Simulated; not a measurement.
System: Mg₂TiN₂, space group P-3m1, 5 atoms in the cell.

```
Mg Ti N
1.0
     3.90831    0.00000    0.00000
    -1.95415    3.38469    0.00000
     0.00000    0.00000    5.35471
Mg Ti N
2 1 2
Direct
  0.33333 0.66667 0.78118
  0.66667 0.33333 0.21882
  0.00000 0.00000 0.50000
  0.00000 0.00000 0.86745
  0.00000 0.00000 0.13255
```

Computed with an electronic-structure code: DFT PBE, scalar-relativistic, plane waves, PAW, no spin polarisation, 12×12×8 k mesh, 420 eV cutoff, Gaussian smearing of 0.1 eV.

What will the band structure and density of states look like? The path is Γ–M–K–Γ–A–L–H–A|L–M|H–K.

A metal: bands cross the Fermi level along this path. The last band that the electron count would fill rises to 0.57 eV above the Fermi level between L and H, leaving holes there, and the next band dips to 0.16 eV below it between H and A, holding electrons: an overlap of 0.73 eV. At L the nearest levels lie 1.65 eV below and 0.52 eV above the Fermi level. The density of states at the Fermi level is about 1.8 per eV and cell (mean within 0.25 eV), or 0.35 per atom.

The structure is an invented one, so it need not be a known or stable phase.

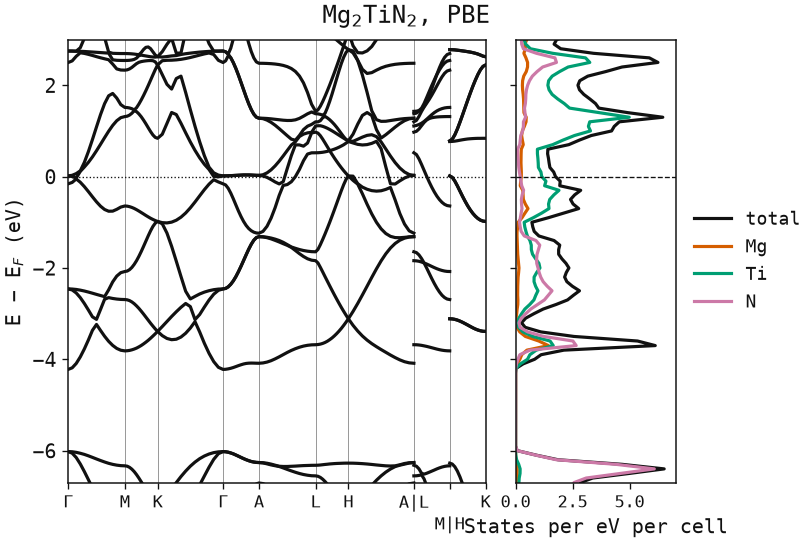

Band structure and density of states. Energies are counted from the Fermi level. The partial curves are projected on Löwdin-orthogonalised atomic shells.

Cost: the PBE single point behind this (5 atoms in its input) took 61 s of wall time on one thread of AMD EPYC 9R45 (Zen 5), with a peak memory of 0.64 GiB. Launch command: `dft run input.yaml --threads 1 --pin off --max-ram 2560MiB --backend cpu --events-out ev --progress --plain --runs-dir out`. The host was shared, so the time is rough. The program was a development build.
